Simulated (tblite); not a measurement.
# C$_{2}$H$_{4}$GeO: frequency calculation

- system: C$_{2}$H$_{4}$GeO
- method: GFN2-xTB, R-SCC (tblite 0.8.0)

The geometry was optimised with GFN2-xTB.

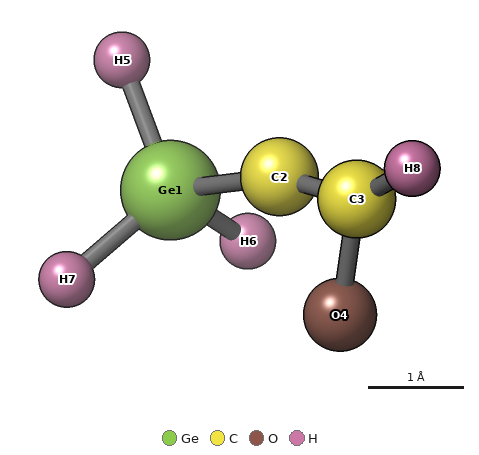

*The input geometry (ball-and-stick view, seen at a tilt; atoms are numbered from 1 in the order of the input). Sticks mark near contacts.*

### Input (run.py)
```python
"""GFN2-xTB harmonic vibrations"""
import json
import numpy as np
from tblite.interface import Calculator
from tblite.interface import symbols_to_numbers
from ase.data import atomic_masses

symbols = list(map(str, np.loadtxt("start.xyz", skiprows=2, usecols=0, dtype=str, ndmin=1)))
numbers = np.array(symbols_to_numbers(symbols))
positions = np.loadtxt("start.xyz", skiprows=2, usecols=(1, 2, 3), ndmin=2) / 0.5291772

tb = Calculator("GFN2-xTB", numbers, positions, charge=0, uhf=0)
tb.set("verbosity", 0)
tb.set("accuracy", 0.01)
result = tb.singlepoint()
h = 0.005  # bohr
n = positions.size
H, D = np.zeros((n, n)), np.zeros((n, 3))
for a in range(n):
    g, d = [], []
    for sign in (1, -1):
        x = positions.ravel().copy()
        x[a] += sign * h
        tb.update(x.reshape(-1, 3))
        y = tb.singlepoint()
        g.append(y.get('gradient').ravel())
        d.append(y.get('dipole'))
    H[a], D[a] = (g[0] - g[1]) / (2 * h), (d[0] - d[1]) / (2 * h)
mass = np.repeat(atomic_masses[numbers], 3)
H = (H + H.T) / 2 / np.sqrt(np.outer(mass, mass))
# project out translations and rotations
com = positions - atomic_masses[numbers] @ positions / atomic_masses[numbers].sum()
T = [np.tile(v, len(numbers)) for v in np.eye(3)] + [np.cross(com, v).ravel() for v in np.eye(3)]
U, sv, _ = np.linalg.svd((np.array(T) * np.sqrt(mass)).T)
Q = U[:, (sv > 1e-3 * sv.max()).sum():]
w, V = np.linalg.eigh(Q.T @ H @ Q)
freq = np.sign(w) * np.sqrt(np.abs(w)) * 5140.487
inten = (((Q @ V).T / np.sqrt(mass)) @ D) ** 2
inten = inten.sum(axis=1) * 974.88
print(f"E = {result.get('energy'):.8f} Eh, max gradient {np.abs(result.get('gradient')).max():.2e} Eh/bohr")
print("mode   frequency/cm^-1   IR/(km/mol)")
for i, (v, s) in enumerate(zip(freq, inten), 1):
    print(f"{i:4d} {v:14.2f} {s:14.3f}")
zpe = freq[freq > 0].sum() / 2 / 219474.63
print(f"imaginary modes: {(freq < -10).sum()}, zero-point energy {zpe:.6f} Eh = {zpe * 627.5095:.4f} kcal/mol")
out = {k: np.asarray(result.get(k)).tolist() for k in ("energy", "gradient", "charges", "dipole", "orbital-energies", "orbital-occupations")}
out.update(symbols=symbols, positions=(positions * 0.529177210903).tolist(), frequencies=freq.tolist(), intensities=inten.tolist(), zpe=zpe)
json.dump(out, open("results.json", "w"))
```

### File start.xyz
```
8

Ge    -0.199536     1.223110    -0.456458
C      0.082565    -0.618368    -0.141383
C      0.275371    -1.771123     0.394230
O      0.210909    -0.951077     1.460776
H     -0.299662     1.397327    -1.933753
H     -1.462062     1.595836     0.238833
H      0.968913     1.947098     0.115307
H      0.423502    -2.822803     0.322450
```

Run on 1 thread of Intel Xeon @ 2.50GHz (Skylake/Cascade Lake), 189 GiB of memory available, shared host.

Launch command:
```bash
python run.py
```

### Log
```
E = -12.16933857 Eh, max gradient 2.74e-05 Eh/bohr
mode   frequency/cm^-1   IR/(km/mol)
   1          74.99          9.976
   2          87.12         11.178
   3         160.00          2.804
   4         393.16          5.402
   5         523.97         59.590
   6         536.21         88.031
   7         567.15        103.901
   8         712.09         46.831
   9         751.90        311.263
  10         808.61        106.113
  11         830.22         79.464
  12         983.76         11.472
  13        1174.93        176.233
  14        1841.43         54.921
  15        2033.23         94.680
  16        2101.46        372.787
  17        2105.64        382.986
  18        3207.86          1.826
imaginary modes: 0, zero-point energy 0.043043 Eh = 27.0100 kcal/mol
```

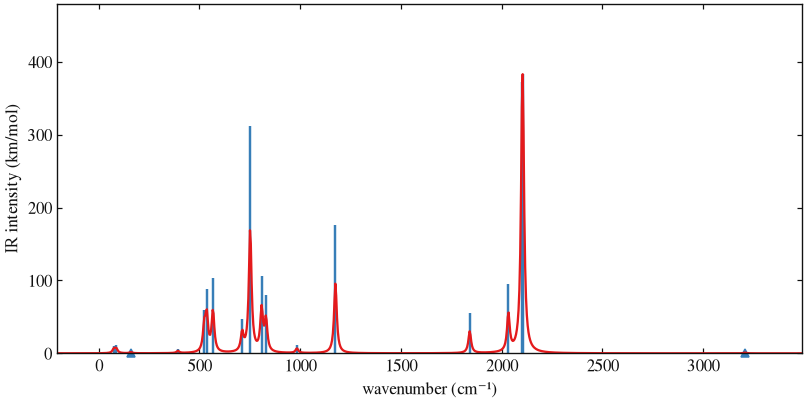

*Harmonic infrared spectrum, unscaled: sticks (degenerate modes added up, dark ones marked on the axis) with a Lorentzian envelope of 16 cm⁻¹ full width, scaled to the tallest stick.*

18 modes from 75 to 3208 cm⁻¹, none imaginary. The strongest line is at 2106 cm⁻¹ (383 km/mol).

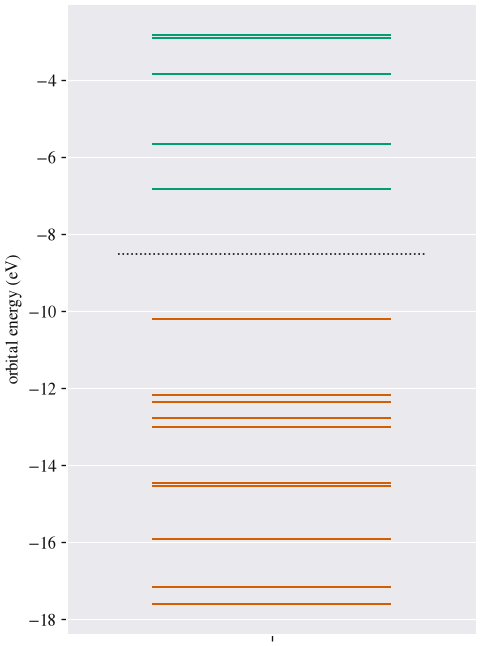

*Orbital energies near the frontier; the dotted line parts filled from empty levels, and levels within 0.02 eV of each other stand side by side.*

Highest filled −10.20 eV, lowest empty −6.82 eV, 3.38 eV apart.

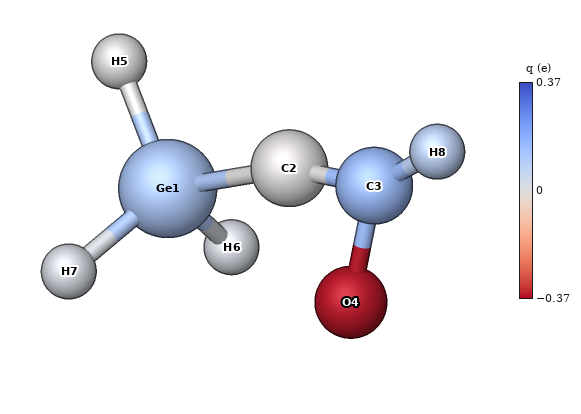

*Mulliken charges, as the colour of each atom (ball-and-stick view, seen at a tilt; atoms are numbered from 1 in the order of the input).*

By element: Ge +0.11, C 0.00 to +0.14, O −0.35 and H 0.00 to +0.08 e.

### Results in brief

```csv
quantity,value
outcome,converged
total energy,−12.169339 hartree
basis functions,25
largest force,0.001 eV/Å
HOMO,−10.20 eV
LUMO,−6.82 eV
zero-point energy,0.043043 hartree
dipole moment,1.94 D
"wavenumbers, lowest and highest",75 and 3208 cm⁻¹
wall time,0.92 s
peak memory,0.067 GiB
```
